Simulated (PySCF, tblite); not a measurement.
# C4H5N: protonation, part 4 of 4

tblite 0.8.0 and PySCF 2.14.0. Atoms count from 0.

## 21. Optimising the geometry at PBE-D3(BJ)/def2-SVP

This step treats C4H6N+ (triplet).

What the job is given:

```
{"job": {"xc": "PBE", "basis": "def2-SVP", "d3": "d3bj", "grid": 1, "kind": "geom"}, "charge": 1, "multiplicity": 3}
C      2.481708    -0.208936    -0.591839
C      1.228250    -0.040972    -0.282997
C      0.049163    -0.723308     0.214098
N     -1.150846    -0.062477    -0.046583
C     -1.761704     0.971158     0.216349
H      3.019552    -1.157995    -0.520789
H      0.133065    -0.912954     1.299704
H     -0.035302    -1.724951    -0.256625
H     -2.724936     1.156130    -0.254495
H     -1.418811     1.747008     0.912255
H      3.103222     0.619910    -0.907360
```

What it wrote:

```text
step   0  E = -209.90879184  max force = 0.026321
step   1  E = -209.91399233  max force = 0.003341
step   2  E = -209.91419950  max force = 0.000745
step   3  E = -209.91431210  max force = 0.001160
step   4  E = -209.91433433  max force = 0.000564
step   5  E = -209.91434604  max force = 0.000190
optimisation converged
```

It took 47 s on 1 thread of Intel Xeon at 2.70GHz, shared host.

Step by step:

```csv
step,energy from step 0 (eV),largest force component (eV/Å)
0,0.0000,1.3535
1,-0.1415,0.1718
2,-0.1471,0.0383
3,-0.1502,0.0596
4,-0.1508,0.0290
5,-0.1511,0.0098
```

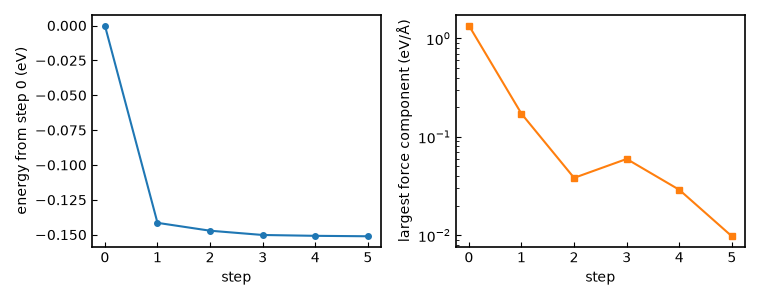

Energy and force, step by step.

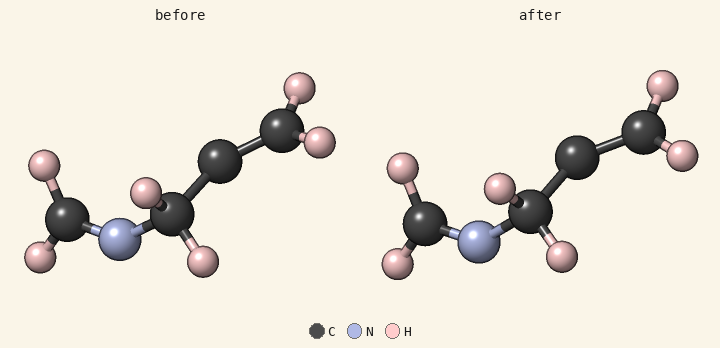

The geometry before (left) and after (right).

Distances of close pairs at the start and the end, largest changes first:

| bond | before (Å) | after (Å) | change (Å) |
| --- | --- | --- | --- |
| C2–N3 | 1.395 | 1.434 | +0.039 |
| C0–C1 | 1.302 | 1.335 | +0.033 |
| C4–H8 | 1.088 | 1.113 | +0.025 |
| N3–C4 | 1.229 | 1.253 | +0.024 |
| C0–H10 | 1.083 | 1.106 | +0.023 |
| C4–H9 | 1.097 | 1.119 | +0.022 |
| C0–H5 | 1.093 | 1.112 | +0.018 |
| C2–H6 | 1.105 | 1.123 | +0.017 |

The end geometry stands in the next job.

```csv
at the end point,value
point group (found at 0.08 Å tolerance),C1
"rotational constants (GHz, main isotopes)","19.618, 2.553, 2.357"
⟨S²⟩,2.008
```

## 22. Harmonic vibrations (C₄H₆N+ (triplet)): PBE-D3(BJ)/def2-SVP

What the job is given:

```
{"job": {"xc": "PBE", "basis": "def2-SVP", "d3": "d3bj", "grid": 2, "kind": "hessian"}, "charge": 1, "multiplicity": 3}
C      2.508684    -0.221279    -0.640351
C      1.264551     0.029989    -0.225684
C      0.090711    -0.687640     0.260669
N     -1.166804    -0.079288    -0.062473
C     -1.821881     0.959752     0.185946
H      2.902042    -1.257181    -0.728594
H      0.123066    -0.792994     1.377916
H      0.068239    -1.748537    -0.110197
H     -2.814951     1.111314    -0.293115
H     -1.449820     1.752477     0.882511
H      3.212534     0.595805    -0.885676
```

What it wrote:

```text
coarse grid: 9128 points
cycle   1  E = -209.8271826794  dE =  6.473e-01  |g| = 2.650e-01  |ddm| = 2.506e+00
cycle   2  E = -208.9584782116  dE =  8.687e-01  |g| = 1.062e+00  |ddm| = 1.628e+00
cycle   3  E = -209.8455988137  dE = -8.871e-01  |g| = 2.238e-01  |ddm| = 1.475e+00
cycle   4  E = -209.8655345084  dE = -1.994e-02  |g| = 1.194e-01  |ddm| = 3.611e-01
cycle   5  E = -209.8749346542  dE = -9.400e-03  |g| = 1.915e-02  |ddm| = 1.619e-01
cycle   6  E = -209.8749701105  dE = -3.546e-05  |g| = 1.607e-02  |ddm| = 3.448e-02
cycle   7  E = -209.8751393946  dE = -1.693e-04  |g| = 6.198e-03  |ddm| = 2.844e-02
cycle   8  E = -209.8751680439  dE = -2.865e-05  |g| = 1.471e-03  |ddm| = 1.007e-02
cycle   9  E = -209.8751703556  dE = -2.312e-06  |g| = 7.521e-04  |ddm| = 2.800e-03
final grid: 88056 points
cycle  10  E = -209.9143684027  dE = -1.032e-05  |g| = 6.330e-03  |ddm| = 1.871e-02
cycle  11  E = -209.9138882932  dE =  4.801e-04  |g| = 2.610e-02  |ddm| = 4.521e-02
cycle  12  E = -209.9143215356  dE = -4.332e-04  |g| = 1.047e-02  |ddm| = 5.106e-02
cycle  13  E = -209.9143936067  dE = -7.207e-05  |g| = 1.136e-03  |ddm| = 1.270e-02
cycle  14  E = -209.9143944924  dE = -8.857e-07  |g| = 2.702e-04  |ddm| = 1.857e-03
cycle  15  E = -209.9143945552  dE = -6.287e-08  |g| = 7.129e-05  |ddm| = 4.420e-04
cycle  16  E = -209.9143945585  dE = -3.246e-09  |g| = 5.207e-05  |ddm| = 1.247e-04
cycle  17  E = -209.9143945605  dE = -2.026e-09  |g| = 2.858e-05  |ddm| = 9.366e-05
cycle  18  E = -209.9143945610  dE = -4.981e-10  |g| = 1.359e-05  |ddm| = 4.079e-05
cycle  19  E = -209.9143945611  dE = -1.100e-10  |g| = 5.407e-06  |ddm| = 1.978e-05
cycle  20  E = -209.9143945611  dE = -2.206e-11  |g| = 5.021e-07  |ddm| = 8.616e-06
converged SCF energy = -209.9143945611

mode    cm-1
  1      16.0
  2     137.7
  3     227.4
  4     277.5
  5     397.0
  6     461.1
  7     531.6
  8     796.1
  9     832.6
 10     913.8
 11     939.1
 12     989.9
 13     996.8
 14    1017.2
 15    1120.5
 16    1215.9
 17    1259.3
 18    1334.5
 19    1341.5
 20    1659.9
 21    1766.9
 22    2854.7
 23    2899.4
 24    2925.5
 25    2997.7
 26    3050.4
 27    3116.5
ZPE 215.785  H(298)-E 235.525  G(298)-E 135.067 kJ/mol  S 336.94 J/(mol K)
```

Wall time 5.4 min (1 thread of Intel Xeon at 2.70GHz, shared host); peak memory 1.7 GiB.

Zero-point energy 215.78 kJ/mol (xTB gave 212.63).

## 23. Single point (C₄H₆N+ (triplet)): PBE0-D3(BJ)/def2-TZVP

Geometry: PBE-D3(BJ)/def2-SVP.

The job, as its differences from that of step 22:

```diff
@@ -1,2 +1,2 @@
-{"job": {"xc": "PBE", "basis": "def2-SVP", "d3": "d3bj", "grid": 2, "kind": "hessian"}, "charge": 1, "multiplicity": 3}
+{"job": {"kind": "sp", "xc": "PBE0", "basis": "def2-TZVP", "d3": "d3bj", "grid": 2}, "charge": 1, "multiplicity": 3}
 C      2.508684    -0.221279    -0.640351
```

What it wrote:

```text
coarse grid: 9128 points
cycle   1  E = -210.1152099105  dE =  7.765e-01  |g| = 2.484e-01  |ddm| = 1.767e+00
cycle   2  E = -209.9483297095  dE =  1.669e-01  |g| = 5.900e-01  |ddm| = 7.284e-01
cycle   3  E = -210.1504581662  dE = -2.021e-01  |g| = 1.330e-01  |ddm| = 5.500e-01
cycle   4  E = -210.1566246735  dE = -6.167e-03  |g| = 6.311e-02  |ddm| = 9.899e-02
cycle   5  E = -210.1589446066  dE = -2.320e-03  |g| = 1.801e-02  |ddm| = 5.274e-02
cycle   6  E = -210.1591236336  dE = -1.790e-04  |g| = 9.650e-03  |ddm| = 1.687e-02
cycle   7  E = -210.1591881633  dE = -6.453e-05  |g| = 5.404e-03  |ddm| = 1.013e-02
cycle   8  E = -210.1592180519  dE = -2.989e-05  |g| = 2.910e-03  |ddm| = 8.613e-03
cycle   9  E = -210.1592303863  dE = -1.233e-05  |g| = 1.145e-03  |ddm| = 6.819e-03
cycle  10  E = -210.1592331326  dE = -2.746e-06  |g| = 3.059e-04  |ddm| = 3.877e-03
final grid: 88056 points
cycle  11  E = -210.1474419619  dE = -3.563e-05  |g| = 3.434e-03  |ddm| = 3.047e-02
cycle  12  E = -210.1474428218  dE = -8.599e-07  |g| = 3.188e-03  |ddm| = 4.544e-03
cycle  13  E = -210.1474474656  dE = -4.644e-06  |g| = 9.715e-04  |ddm| = 2.253e-03
cycle  14  E = -210.1474478505  dE = -3.849e-07  |g| = 3.185e-04  |ddm| = 6.765e-04
cycle  15  E = -210.1474479038  dE = -5.326e-08  |g| = 1.967e-04  |ddm| = 3.877e-04
cycle  16  E = -210.1474479374  dE = -3.366e-08  |g| = 6.946e-05  |ddm| = 1.930e-04
cycle  17  E = -210.1474479551  dE = -1.763e-08  |g| = 4.814e-05  |ddm| = 1.991e-04
cycle  18  E = -210.1474479602  dE = -5.088e-09  |g| = 3.520e-05  |ddm| = 1.206e-04
converged SCF energy = -210.1474479602
```

Wall time 28 s (1 thread of Intel Xeon at 2.70GHz, shared host); peak memory 0.68 GiB.

## 24. Single point (C₄H₆N+, C=[C+]CN=C, multiplicity 1): PBE0-D3(BJ)/def2-TZVP in water

Geometry: PBE-D3(BJ)/def2-SVP.

What the job is given:

```
{"job": {"kind": "sp", "xc": "PBE0", "basis": "def2-TZVP", "d3": "d3bj", "grid": 2, "solvent": "water"}, "charge": 1, "multiplicity": 1}
C      2.242017     0.029306    -0.597117
C      1.198226    -0.421033     0.012501
C     -0.036814    -0.951771     0.465280
N     -1.267777    -0.332118     0.002206
C     -1.458174     0.922903    -0.026400
H      2.355757    -0.090038    -1.698787
H     -0.018189    -0.955879     1.589429
H     -0.041569    -2.051157     0.242244
H     -2.436326     1.297429    -0.387403
H     -0.698741     1.678008     0.290673
H      3.074103     0.531622    -0.058980
```

What it wrote:

```text
final grid: 88056 points
cycle   1  E = -210.2917159172  dE = -1.352e-03  |g| = 5.545e-02  |ddm| = 3.887e-01
cycle   2  E = -210.2901700450  dE =  1.546e-03  |g| = 9.868e-02  |ddm| = 1.155e-01
cycle   3  E = -210.2924915245  dE = -2.321e-03  |g| = 1.060e-02  |ddm| = 7.118e-02
cycle   4  E = -210.2925159187  dE = -2.439e-05  |g| = 3.360e-03  |ddm| = 8.705e-03
cycle   5  E = -210.2925190100  dE = -3.091e-06  |g| = 1.336e-03  |ddm| = 4.022e-03
cycle   6  E = -210.2925194186  dE = -4.086e-07  |g| = 7.517e-04  |ddm| = 1.693e-03
cycle   7  E = -210.2925195784  dE = -1.599e-07  |g| = 1.231e-04  |ddm| = 6.345e-04
cycle   8  E = -210.2925195845  dE = -6.093e-09  |g| = 2.614e-05  |ddm| = 1.982e-04
converged SCF energy = -210.2925195845
```

Run time: 16 s. Hardware: 1 thread of Intel Xeon at 2.70GHz, shared host; peak memory 0.67 GiB.

## 25. Protonation: PBE0-D3(BJ)/def2-TZVP

This step combines the energies above: geometries from PBE-D3(BJ)/def2-SVP, zero-point and thermal terms from PBE-D3(BJ)/def2-SVP.

What the job is given:

```
{"job": {"kind": "pa", "geom": {"xc": "PBE", "basis": "def2-SVP", "d3": "d3bj", "grid": 1}, "hess": 1, "level": {"xc": "PBE0", "basis": "def2-TZVP", "d3": "d3bj", "solvents": ["water"]}}, "charge": 0, "multiplicity": 1}
C      2.339280    -0.312297    -1.023768
C      1.304894    -0.442667    -0.386832
C      0.074454    -0.575988     0.395443
N     -1.099999    -0.124813    -0.350751
C     -1.774548     0.828039     0.158453
H      3.250930    -0.203045    -1.593804
H      0.199951    -0.042195     1.373779
H     -0.077000    -1.652906     0.636602
H     -2.675991     1.195780    -0.370466
H     -1.513293     1.329789     1.124897
```

Output (the driver's rows laid out field by field):

```text
protonation site by site, PBE0-D3(BJ)/def2-TZVP // PBE-D3(BJ)/def2-SVP

row 1
  formula                 C4H6N
  charge                  1
  multiplicity            1
  smiles                  C#CC[NH+]=C
  kept                    yes
  pieces                  1
  point_group             C1
  atom                    3
  element                 N
  electronic              930.7
  enthalpy                899.93
  free_energy             868.64
  solution                water 1113.78
  share_gas               1.0
  share_solution          water 1.0

row 2
  formula                 C4H6N
  charge                  1
  multiplicity            1
  smiles                  C=[C+]CN=C
  kept                    yes
  pieces                  1
  point_group             C1
  atom                    0
  element                 C
  triplet_less_singlet_ev 1.2914
  electronic              778.15
  enthalpy                763.19
  free_energy             734.38
  solution                water 963.19
  share_gas               3.011e-24
  share_solution          water 4.147e-27
```

Wall time 20 min (1 thread of Intel Xeon at 2.70GHz, shared host); peak memory 0.67 GiB.

Energy given off on adding a proton (kJ/mol, gas phase, 298 K for the thermal columns):

```csv
site,product,electronic,enthalpy,free energy
N3,C#CC[NH+]=C,930.7,899.9,868.6
C0,C=[C+]CN=C,778.1,763.2,734.4
```

Free energies in a continuum (kJ/mol, same sign; the bare proton is left unsolvated, so these are no solution acidities or basicities): water: N3 1113.8, C0 963.2.

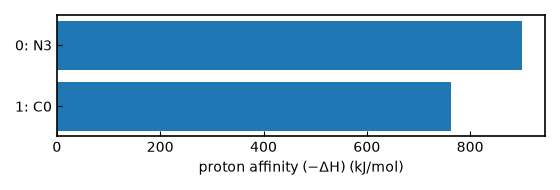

Energy given off on adding a proton, as enthalpies.

## 26. Results

The summary covers parts 1 to 4.

| quantity | value |
| --- | --- |
| strongest single infrared mode (GFN2-xTB) | 2850 cm⁻¹, 135 km/mol |
| zero-point energy (GFN2-xTB) | 47.1 kcal/mol |
| point group | C1 |
| rotational constants (main isotopes) | 20.15, 2.72, 2.59 GHz |
| proton affinity (−ΔH), N3 (PBE0-D3(BJ)/def2-TZVP) | 899.9 kJ/mol |
| proton affinity (−ΔH), C0 (PBE0-D3(BJ)/def2-TZVP) | 763.2 kJ/mol |

In words: All 24 modes are real, so the xTB geometry is a minimum. The strongest single mode, at 2850 cm⁻¹, moves mainly H9. Unscaled tight-binding wavenumbers are off by several per cent, some by more. Its intensities can rank the bands wrongly. The optimisation took 4 steps and gained 0.136 eV; among the close pairs (by a distance rule), C0–H5 changed most, from 1.049 to 1.081 Å (PBE/def2-SVP). At PBE0-D3(BJ)/def2-TZVP the proton affinity (−ΔH) runs from 763.2 kJ/mol (C0) to 899.9 kJ/mol (N3).
